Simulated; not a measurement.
# Unstable phonons of Cu₂Te

Cu₂Te, cubic, space group Pn3̄m (No. 224); a = 5.548 Å. The plot shows phonons computed with PBEsol by linear response on a 2 × 2 × 2 mesh of wavevectors (a plane-wave cutoff of 420 eV and 4 × 4 × 4 k-points), at the computed lattice constants.

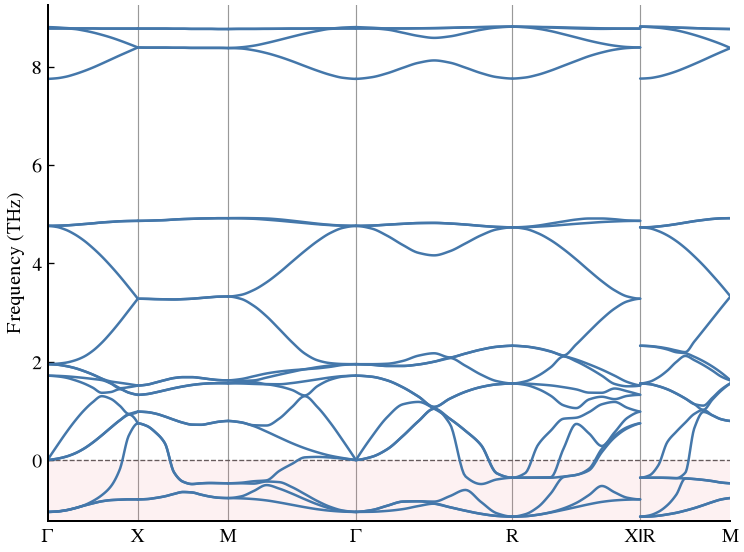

Imaginary frequencies are drawn below zero, as usual. Six branches dip below zero; the softest mode has 1.15i THz, at R. In the harmonic approximation the energy therefore falls when the atoms are displaced along that mode, so this structure of Cu₂Te isn't a minimum of the energy with PBEsol. In it Cu has 84 % of the kinetic energy. Interpolated over the whole Brillouin zone, roughly 19 % of the modes are imaginary.

The structure was drawn up for calculations; no measured crystal of this kind stands behind it.

The run (DFPT phonons, PBEsol, Cu2Te, 6 atoms, k-mesh 4×4×4, cutoff 420 eV, q-mesh 2×2×2) took 61 s on 8 threads of Arm Neoverse V2, shared host.
